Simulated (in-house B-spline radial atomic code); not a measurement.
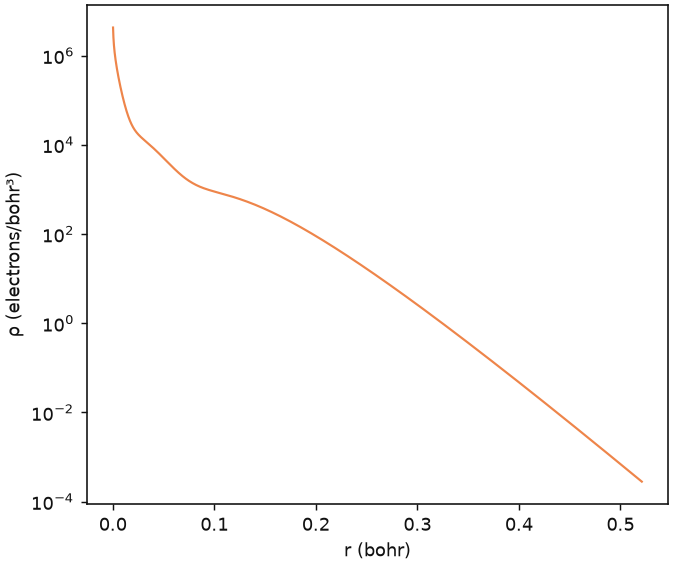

System: the uranium ion U⁶⁸⁺, configuration [Ar] 3d6 (open shells shared over both j by 2j + 1). All numbers are computed, not measured: Dirac-Hartree-Fock, average of configuration, Fermi nucleus, basis-set limit (an in-house B-spline radial code).

The plot shows the electron density ρ(r) on a logarithmic scale.

Read the plot.

The density falls from 4.2×10⁶ electrons/bohr³ at the inner end (r = 0.00022 bohr) to 0.001 at r = 0.491 bohr, a common measure of the size of an atom or ion. The steps in the slope mark the shells; the radial density has its minima at 0.018 and 0.084 bohr.

A run of the calculation behind this took 0.45 s of wall time on one thread (processor not recorded).
